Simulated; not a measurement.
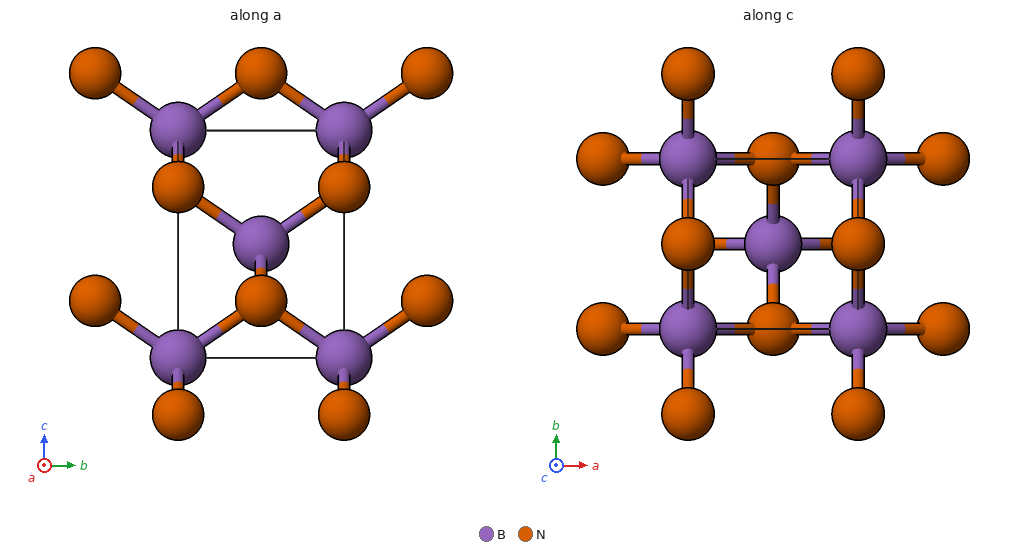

An orthographic ball-and-stick view of the structure, along the a axis and along the c axis. The edges of the conventional unit cell are marked. Some neighbours outside the box are added.

BN, space group I-4m2 (No. 119), a = 2.55 Å, b = 2.55 Å, c = 3.50 Å, α = 90.00°, β = 90.00°, γ = 90.00°.

The numbers come from an electronic-structure code, DFT, r2SCAN, plane waves, PAW, using a basis cut at 500 eV, k-points about 0.30 Å⁻¹ apart, no spin polarisation.

Q: What does the calculation say: metal or gapped?

A: An insulator at this level, with a gap of 4.48 eV, indirect; the smallest direct gap is 9.40 eV.

Q: What is the clamped-ion dielectric constant?

A: ε∞ averages 4.4.

The cell started as a structure type filled with these elements by a generator (whether the compound takes this form wasn't checked). The cell was then strained or its atoms displaced on purpose. The program was used for an electronic-structure calculation on it.

Run time: the run behind this (2 atoms in its input) needed 16 s of wall time on 2 threads of AMD EPYC 7R13 (Zen 3), with a peak memory of 0.64 GiB. The host was shared, so the time is rough. The program was a development build.
